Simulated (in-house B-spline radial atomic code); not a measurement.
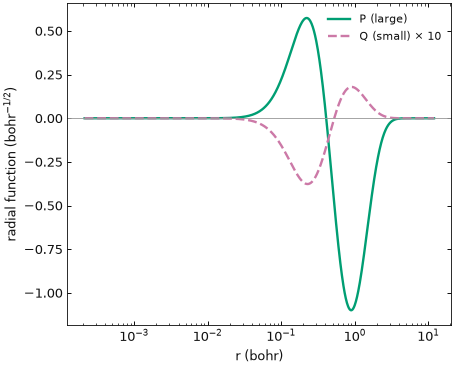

Am¹⁰⁺ (Z = 95, 85 electrons) in the configuration [Xe] 4f14 5d10 5f3 6s2 6p1 6g1 (open shells shared over both j by 2j + 1). Theory: Dirac-Hartree-Fock, average of configuration, Fermi nucleus, basis-set limit (computed with an in-house B-spline radial code).

The plot shows the large and small radial components of the 5f7/2 spinor.

Read the plot.

Answer. The spinor has κ = −4: the large component has l = 3 and 1 radial node (r = 0.410 bohr), the small one has l = 4. The small component carries 0.052 % of the norm; ⟨r⟩ = 1.03 bohr and the eigenvalue is −160.0 eV.

Run time: the calculation behind this needed 3.1 s of wall time on one thread (processor not recorded).
